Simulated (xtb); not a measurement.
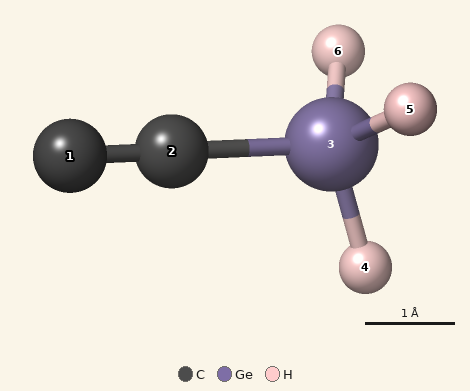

Fig. 1: The structure as given in the input (ball-and-stick view, seen at a tilt; atoms are numbered from 1 in the order of the input). Sticks mark near contacts. Bond lengths as drawn: C–C 1.21 Å, C–Ge 1.90 Å and Ge–H 1.53 Å.

Geometry relaxation of C$_{2}$H$_{3}$Ge (part 1 of 2)

The run: geometry relaxation of C$_{2}$H$_{3}$Ge, multiplicity 2. Method and program: GFN2-xTB (xtb 6.7.1 later snapshot).

The geometry comes from this level: PBE0-D4/def2-TZVP.

### What the program printed
```
* xtb version 6.7.1
   ID    Z sym.   atoms
    1    6 C      1, 2
    2   32 Ge     3
    3    1 H      4-6

           -------------------------------------------------
          |                Calculation Setup                |
           -------------------------------------------------

          program call               : xtb --opt vtight --gfn 2 -- struc.xyz
          coordinate file            : struc.xyz
          omp threads                :                     1

           -------------------------------------------------
          |                 G F N 2 - x T B                 |
           -------------------------------------------------

      * Hamiltonian:
        H0-scaling (s, p, d)           1.850000    2.230000    2.230000
        zeta-weighting                 0.500000
      * Dispersion:
        s8                             2.700000
        a1                             0.520000
        a2                             5.000000
        s9                             5.000000
      * Repulsion:
        kExp                           1.500000    1.000000
        rExp                           1.000000
      * Coulomb:
        alpha                          2.000000
        third order                    shell-resolved
        anisotropic                    true
        a3                             3.000000
        a5                             4.000000
        cn-shift                       1.200000
        cn-exp                         4.000000
        max-rad                        5.000000

          ...................................................
          :                      SETUP                      :
          :.................................................:
          :  # basis functions                  21          :
          :  # atomic orbitals                  20          :
          :  # shells                           10          :
          :  # electrons                        15          :
          :  max. iterations                   250          :
          :  Hamiltonian                  GFN2-xTB          :
          :  restarted?                      false          :
          :  GBSA solvation                  false          :
          :  PC potential                    false          :
          :  electronic temp.          300.0000000     K    :
          :  accuracy                    1.0000000          :
          :  -> integral cutoff          0.2500000E+02      :
          :  -> integral neglect         0.1000000E-07      :
          :  -> SCF convergence          0.1000000E-05 Eh   :
          :  -> wf. convergence          0.1000000E-03 e    :
          :  Broyden damping             0.4000000          :
          :  net charge                          0          :
          :  unpaired electrons                  1          :
          ...................................................

 iter      E             dE          RMSdq      gap      omega  full diag
   1     -7.5585528 -0.755855E+01  0.864E+00    3.98       0.0  T
   2     -7.4581694  0.100383E+00  0.824E+00    5.27       1.0  T
   3     -7.6151450 -0.156976E+00  0.355E+00    4.61       1.0  T
   4     -7.5790253  0.361197E-01  0.385E+00    5.15       1.0  T
   5     -7.6551579 -0.761326E-01  0.146E+00    4.95       1.0  T
   6     -7.6603923 -0.523446E-02  0.166E-01    4.87       1.0  T
   7     -7.6603908  0.154117E-05  0.707E-02    4.87       1.0  T
   8     -7.6604083 -0.174621E-04  0.790E-03    4.88       5.2  T
   9     -7.6604080  0.262532E-06  0.974E-03    4.88       4.2  T
  10     -7.6604084 -0.438679E-06  0.104E-03    4.88      39.2  T
  11     -7.6604084 -0.117836E-08  0.292E-04    4.88     140.0  T
  12     -7.6604084 -0.345777E-09  0.702E-05    4.88     581.5  T

   *** convergence criteria satisfied after 12 iterations ***

         #    Occupation            Energy/Eh            Energy/eV
      -------------------------------------------------------------
         1        2.0000           -0.6457909             -17.5729
         2        2.0000           -0.6131486             -16.6846
         3        2.0000           -0.4835101             -13.1570
         4        2.0000           -0.4604995             -12.5308
         5        2.0000           -0.4604958             -12.5307
         6        2.0000           -0.4274080             -11.6304
         7        2.0000           -0.4274058             -11.6303
         8        1.0000           -0.3865423             -10.5184 (HOMO)
         9                         -0.2073505              -5.6423 (LUMO)
        10                         -0.2073462              -5.6422
        11                         -0.1433720              -3.9014
        12                         -0.1063894              -2.8950
        13                         -0.1063785              -2.8947
       ...                                ...                  ...
        20                          1.0636589              28.9436
      -------------------------------------------------------------
                  HL-Gap            0.1791918 Eh            4.8761 eV
             Fermi-level           -0.3518021 Eh           -9.5730 eV

 SCC (total)                   0 d,  0 h,  0 min,  0.003 sec
 SCC setup                      ...        0 min,  0.000 sec (  2.323%)
 Dispersion                     ...        0 min,  0.000 sec (  1.056%)
 classical contributions        ...        0 min,  0.000 sec (  0.235%)
 integral evaluation            ...        0 min,  0.000 sec ( 13.285%)
 iterations                     ...        0 min,  0.002 sec ( 59.115%)
 molecular gradient             ...        0 min,  0.001 sec ( 20.903%)
 printout                       ...        0 min,  0.000 sec (  2.617%)

         :::::::::::::::::::::::::::::::::::::::::::::::::::::
         ::                     SUMMARY                     ::
         :::::::::::::::::::::::::::::::::::::::::::::::::::::
         :: total energy              -7.530924759472 Eh    ::
         :: gradient norm              0.039054281211 Eh/a0 ::
         :: HOMO-LUMO gap              4.876056752115 eV    ::
         ::.................................................::
         :: SCC energy                -7.660407789400 Eh    ::
         :: -> isotropic ES           -0.003482794139 Eh    ::
         :: -> anisotropic ES          0.002395112093 Eh    ::
         :: -> anisotropic XC          0.003824867919 Eh    ::
         :: -> dispersion             -0.002652156763 Eh    ::
         :: repulsion energy           0.129483029929 Eh    ::
         :: add. restraining           0.000000000000 Eh    ::
         :: total charge               0.000000000456 e     ::
         :::::::::::::::::::::::::::::::::::::::::::::::::::::

      -----------------------------------------------------------
     |                   =====================                   |
     |                        A N C O P T                        |
     |                   =====================                   |
     |               Approximate Normal Coordinate               |
     |                Rational Function Optimizer                |
      -----------------------------------------------------------

          ...................................................
          :                      SETUP                      :
          :.................................................:
          :   optimization level         verytight          :
          :   max. optcycles                   200          :
          :   ANC micro-cycles                  20          :
          :   degrees of freedom                12          :
          :.................................................:
          :   RF solver                   davidson          :
          :   write xtbopt.log                true          :
          :   linear?                        false          :
          :   energy convergence         0.1000000E-06 Eh   :
          :   grad. convergence          0.2000000E-03 Eh/α :
          :   maximum RF displ.          1.0000000          :
          :   Hlow (freq-cutoff)         0.1000000E-01      :
          :   Hmax (freq-cutoff)         5.0000000          :
          :   S6 in model hess.         20.0000000          :
          ...................................................

generating ANC from exact Hessian ...
Using Lindh-Hessian (1995)
 Shifting diagonal of input Hessian by    1.0184800706053741E-002
 Lowest  eigenvalues of input Hessian
    0.010000    0.000000    0.000000    0.000000    0.000000    0.000000
    0.000000    0.018301    0.021170    0.022649    0.024524    0.025348
    0.159325    0.182961    0.452777    0.456713    0.467839    2.033599
 Highest eigenvalues
    0.159325    0.182961    0.452777    0.456713    0.467839    2.033599

........................................................................
.............................. CYCLE    1 ..............................
........................................................................

 iter      E             dE          RMSdq      gap      omega  full diag
   1     -7.6604084 -0.766041E+01  0.153E-05    4.88       0.0  T
   2     -7.6604084  0.116351E-11  0.133E-05    4.88    3067.6  T
   3     -7.6604084 -0.873079E-12  0.138E-05    4.88    2961.9  T
     SCC iter.                  ...        0 min,  0.000 sec
     gradient                   ...        0 min,  0.000 sec
 * total energy  :    -7.5309248 Eh     change       -0.1219380E-10 Eh
   gradient norm :     0.0390542 Eh/α   predicted     0.0000000E+00 (-100.00%)
   displ. norm   :     0.0805173 α      lambda       -0.1822175E-02
   maximum displ.:     0.0761316 α      in ANC's #8, #12, #10, ...

........................................................................
.............................. CYCLE    2 ..............................
........................................................................

 iter      E             dE          RMSdq      gap      omega  full diag
   1     -7.6737896 -0.767379E+01  0.254E-01    4.97       0.0  T
   2     -7.6737231  0.664744E-04  0.200E-01    4.95       1.0  T
   3     -7.6737724 -0.493094E-04  0.130E-01    4.97       1.0  T
   4     -7.6737913 -0.188538E-04  0.100E-01    4.96       1.0  T
   5     -7.6738426 -0.512729E-04  0.390E-02    4.96       1.0  T
   6     -7.6738449 -0.232440E-05  0.940E-03    4.96       4.3  T
   7     -7.6738450 -0.811755E-07  0.150E-03    4.96      27.2  T
   8     -7.6738450 -0.170685E-08  0.851E-04    4.96      48.0  T
   9     -7.6738450 -0.715493E-09  0.118E-05    4.96    3465.8  T
     SCC iter.                  ...        0 min,  0.001 sec
     gradient                   ...        0 min,  0.000 sec
 * total energy  :    -7.5320406 Eh     change       -0.1115792E-02 Eh
   gradient norm :     0.0079256 Eh/α   predicted    -0.9169949E-03 ( -17.82%)
   displ. norm   :     0.0425697 α      lambda       -0.2698613E-03
   maximum displ.:     0.0381941 α      in ANC's #8, #10, #5, ...

........................................................................
.............................. CYCLE    3 ..............................
........................................................................

 iter      E             dE          RMSdq      gap      omega  full diag
   1     -7.6754284 -0.767543E+01  0.945E-02    4.98       0.0  T
   2     -7.6754305 -0.210298E-05  0.106E-01    4.97       1.0  T
   3     -7.6754321 -0.162636E-05  0.943E-02    4.97       1.0  T
   4     -7.6753999  0.321880E-04  0.798E-02    4.97       1.0  T
   5     -7.6754331 -0.331317E-04  0.166E-02    4.98       2.5  T
   6     -7.6754335 -0.397911E-06  0.610E-03    4.98       6.7  T
   7     -7.6754335 -0.150341E-07  0.102E-03    4.98      40.1  T
   8     -7.6754335 -0.599514E-09  0.531E-04    4.98      76.9  T
   9     -7.6754335 -0.196066E-09  0.153E-05    4.98    2663.8  T
     SCC iter.                  ...        0 min,  0.001 sec
     gradient                   ...        0 min,  0.000 sec
 * total energy  :    -7.5321680 Eh     change       -0.1274344E-03 Eh
   gradient norm :     0.0016809 Eh/α   predicted    -0.1351755E-03 (   6.07%)
   displ. norm   :     0.0083225 α      lambda       -0.3144029E-05
   maximum displ.:     0.0067010 α      in ANC's #5, #8, #10, ...

........................................................................
.............................. CYCLE    4 ..............................
........................................................................

 iter      E             dE          RMSdq      gap      omega  full diag
   1     -7.6746539 -0.767465E+01  0.284E-02    4.97       0.0  T
   2     -7.6746539  0.126854E-07  0.177E-02    4.97       2.3  T
   3     -7.6746526  0.128818E-05  0.132E-02    4.97       3.1  T
   4     -7.6746540 -0.133064E-05  0.182E-03    4.97      22.4  T
   5     -7.6746540 -0.997614E-09  0.134E-03    4.97      30.4  T
   6     -7.6746540 -0.184216E-08  0.144E-04    4.97     282.9  T
   7     -7.6746540 -0.461302E-10  0.895E-05    4.97     455.9  T
     SCC iter.                  ...        0 min,  0.001 sec
     gradient                   ...        0 min,  0.000 sec
 * total energy  :    -7.5321688 Eh     change       -0.7983756E-06 Eh
   gradient norm :     0.0008219 Eh/α   predicted    -0.1571436E-05 (  96.83%)
   displ. norm   :     0.0052951 α      lambda       -0.9363737E-06
   maximum displ.:     0.0050333 α      in ANC's #5, #8, #12, ...

........................................................................
.............................. CYCLE    5 ..............................
........................................................................

 iter      E             dE          RMSdq      gap      omega  full diag
   1     -7.6748936 -0.767489E+01  0.254E-02    4.97       0.0  T
   2     -7.6748936 -0.550011E-08  0.116E-02    4.97       3.5  T
   3     -7.6748933  0.300975E-06  0.113E-02    4.97       3.6  T
   4     -7.6748935 -0.154793E-06  0.507E-03    4.97       8.0  T
   5     -7.6748937 -0.180411E-06  0.161E-03    4.97      25.4  T
   6     -7.6748937 -0.443840E-08  0.254E-04    4.97     160.5  T
   7     -7.6748937 -0.619806E-10  0.323E-05    4.97    1265.7  T
     SCC iter.                  ...        0 min,  0.001 sec
     gradient                   ...        0 min,  0.000 sec
 * total energy  :    -7.5321694 Eh     change       -0.6170961E-06 Eh
   gradient norm :     0.0001479 Eh/α   predicted    -0.4669476E-06 ( -24.33%)
   displ. norm   :     0.0022002 α      lambda       -0.1068743E-06
   maximum displ.:     0.0020665 α      in ANC's #5, #8, #10, ...

........................................................................
.............................. CYCLE    6 ..............................
........................................................................
```

Cost: the xtb run behind this (6 atoms in its input) took 0.03 s of wall time on one thread of Arm Neoverse V1. The command was `xtb --opt vtight --gfn 2 -- struc.xyz | tee run.log`. The host was shared with other jobs, which can slow a run.
